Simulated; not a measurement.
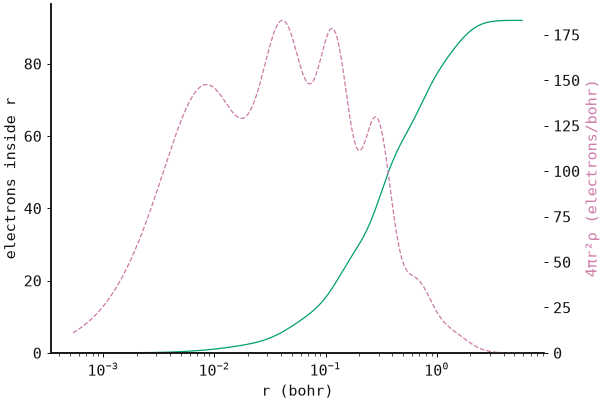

Pu²⁺ (Z = 94, 92 electrons); electrons: [Rn] 5f6 (open shells shared over both j by 2j + 1). All numbers are computed, not measured: Dirac Kohn-Sham, PBEsol, spin-unpolarised, spherical densities, finite nucleus (the in-house radial solver).

The plot shows the number of electrons inside radius r (solid) and the radial density 4πr²ρ (dashed).

Question: Read the plot.

Answer: The count levels off at 92 electrons. Half of them lie within 0.331 bohr, 90 % within 1.33 bohr and 99 % within 2.60 bohr. The radial density has minima at 0.0176, 0.0718 and 0.201 bohr, where the count stands at 2.1, 10.9 and 30.2; these part the shells that the density resolves.

Time and hardware: the run behind this took 0.3 s on one thread (processor not recorded).
